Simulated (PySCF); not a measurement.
BeCl (doublet)

```xyz
2

Be    0.0000    0.0000   -1.4439
Cl    0.0000    0.0000    0.3721
```

Theory: PBE0/def2-TZVP, non-relativistic Hamiltonian with scalar-relativistic core potentials where named, at a bond length of 1.816 Å (PySCF 2.14.0).

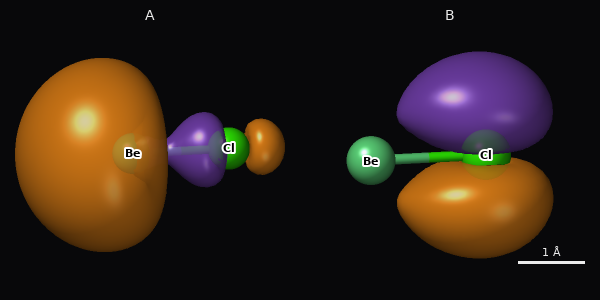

Figure 1. Two frontier α-spin orbitals, each drawn at the value that holds 80 % of its norm (orange and purple are the two phases), in no order; of a degenerate pair one member is drawn.

Label each orbital by symmetry, say whether it is occupied, and order them by energy.

Answer. Orbital B: π, occupied in this spin, −9.63 eV; mainly on Cl (90 %).
Orbital A: σ, occupied in this spin, −6.34 eV; mainly on Be (95 %).

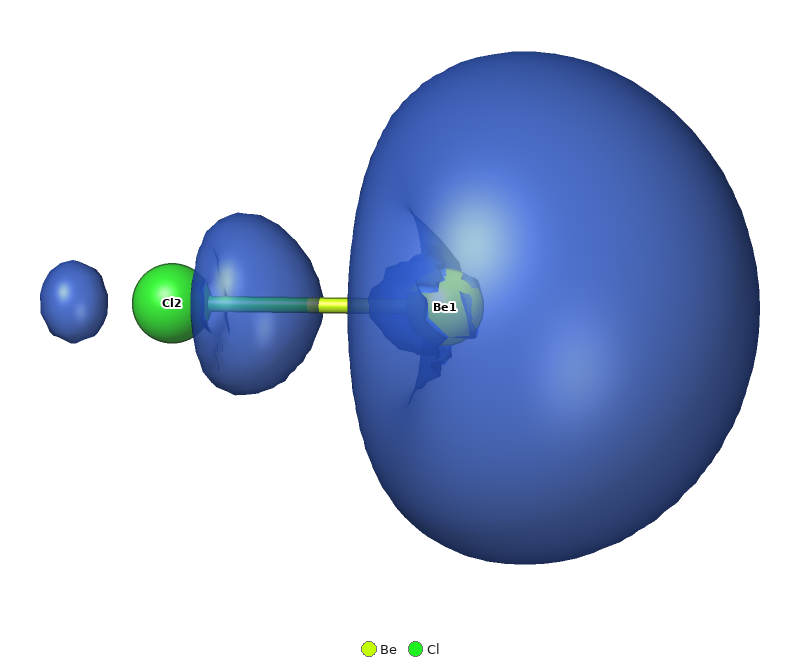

Figure 2. Isosurfaces of the spin density at +0.015 (blue) and −0.015 e/Å³ (red), seen from one side.

Which atoms carry the spin?

Answer. The unpaired spin (1 electron) lies mostly on Be1 (about 1.0), in electrons by Hirshfeld's partition. Only one sign reaches the isovalue.

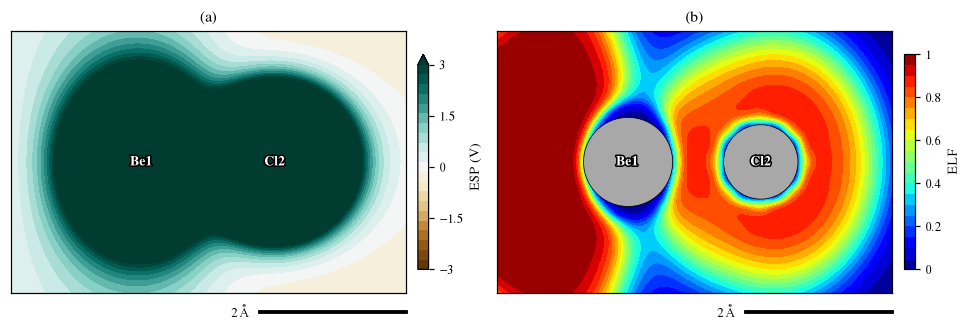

Figure 3. (a) molecular electrostatic potential; (b) electron localisation function on a plane that holds the molecular axis. Grey discs cover the atomic cores in the ELF map.

What do the fields say about this system?

Answer. The section cuts through Be and Cl sites. Be–Cl (1.82 Å): the ELF peaks at about 0.90 in the valence shell of Cl, 0.9 Å from its nucleus, and is about 0.90 at the midpoint. The ELF also peaks beside Cl2, away from the bonds: non-bonding electrons, paired or unpaired. Outside the dense part of the molecule the potential is most negative (−0.3 V) near Cl2.
